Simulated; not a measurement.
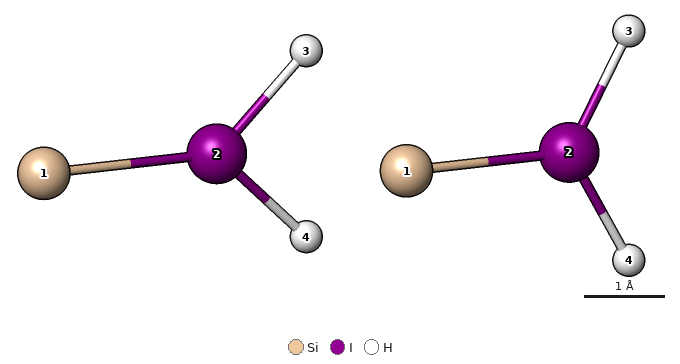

Two geometries of SiH₂I (charge +1), drawn at one scale. One is the start of a relaxation, the other its converged end. Style: ball-and-stick. Shown at a tilt.

Computed with RKS PBE-D4/def2-SVP. Set-up: force threshold 0.03 eV/Å; at most 250 steps.

Which geometry has the lower energy?

The left one is the relaxed one. Over 5 geometry steps the energy falls by 1.047 eV. Largest force component: 1.8 eV/Å at the start, 0.01 eV/Å at the end. The largest moves after the best rigid fit, 0.37 Å, are those of H3 and H4. By element the largest moves are H 0.37 Å, Si 0.32 Å, I 0.18 Å. Near-neighbour distances that change, for instance: Si1–I2 2.304 → 2.450 Å, I2–H3 1.700 → 1.744 Å. Among the angles between lasting bonds that change: H3–I2–H4 120.3° → 86.6°, Si1–I2–H3 119.8° → 136.7°. The run took 6.5 s on 2 threads of Arm Neoverse V1 (shared host).
